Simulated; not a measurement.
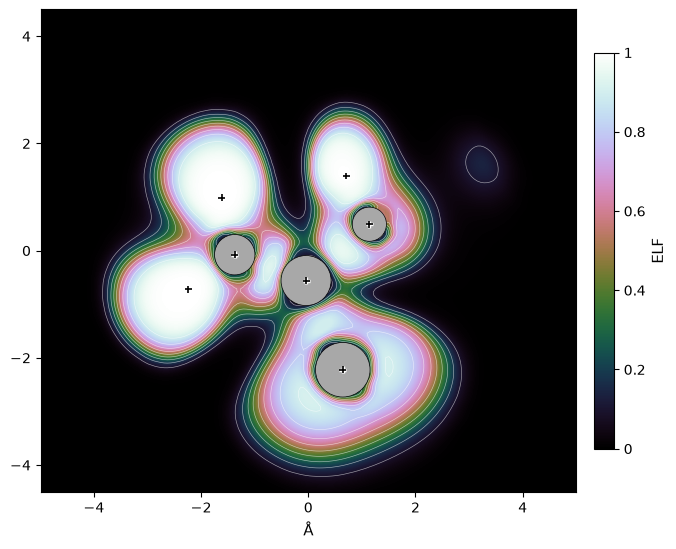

The ELF on a plane through atoms (crosses mark nuclei in the plane; grey discs cover the cores).

These are results of RKS PBE0-D4/def2-TZVPP, not measurements.

Candidates:
A. ClH4NOZn
B. CH6SSi···CH4
C. C2H7BClN

Q: Which candidate gave the map?

A: Candidate C: C2H7BClN on the plane of atoms C4, B1 and Cl6, which holds B, N, C, H and Cl. C–B (1.42 Å): the ELF peaks at about 0.95 between the atoms (a covalent bond). B–N (1.58 Å): the ELF peaks at about 0.95 between the atoms, as expected for a shared but strongly polarised pair.

Run times: 3 timed runs behind this (PBE0-D4/def2-TZVPP; inputs of 8 to 14 atoms) needed 1.1 to 1.6 s of wall time each, on 8 threads of Intel Xeon 6975P-C. The hosts were shared with other jobs. The program was a development build.
